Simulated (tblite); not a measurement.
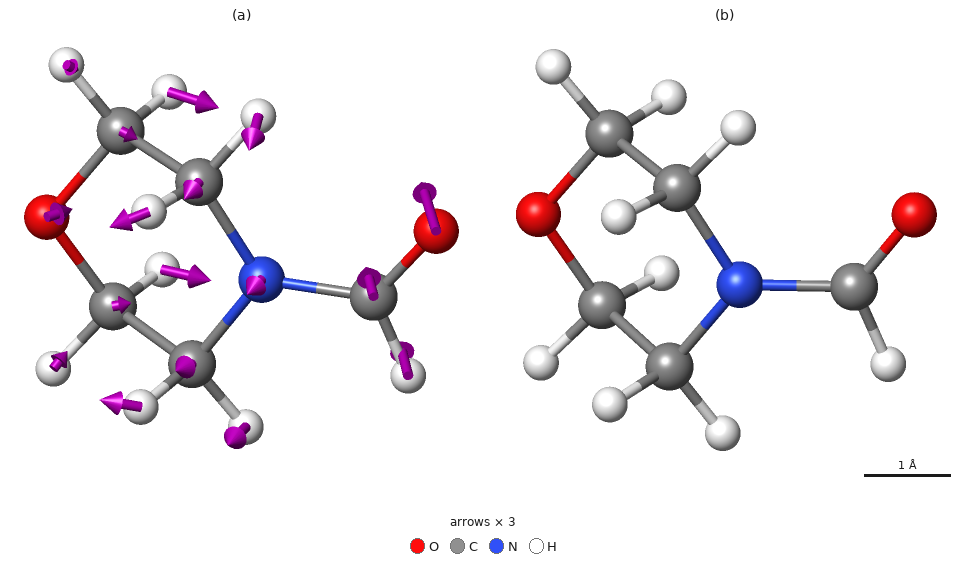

The structure of C5H9NO2 before (left) and after (right) a relaxation, at one scale. The purple arrows give the displacements, 3 times their true length.

The picture is a ball-and-stick view, seen at a tilt.

Theory: GFN2-xTB geometry optimisation, gas phase in tblite 0.8.0. 

Question: Summarise the run.

Answer: The atom that moves furthest after the best rigid fit is an O atom (0.36 Å). By element the largest moves are O 0.36 Å, H 0.26 Å, C 0.20 Å, N 0.12 Å. Near-neighbour distances that change, for instance: C–O 1.443 → 1.407 Å, C–O 1.237 → 1.207 Å, C–N 1.467 → 1.442 Å, C–N 1.357 → 1.343 Å. Bond angles that change, for instance: N–C–H 106.4° → 109.1°, N–C–H 110.6° → 108.0°, O–C–H 120.3° → 122.8°. Over 47 geometry steps the energy falls by 0.167 eV. Cost: 0.26 s on 1 thread of Arm Neoverse V1 (shared host).
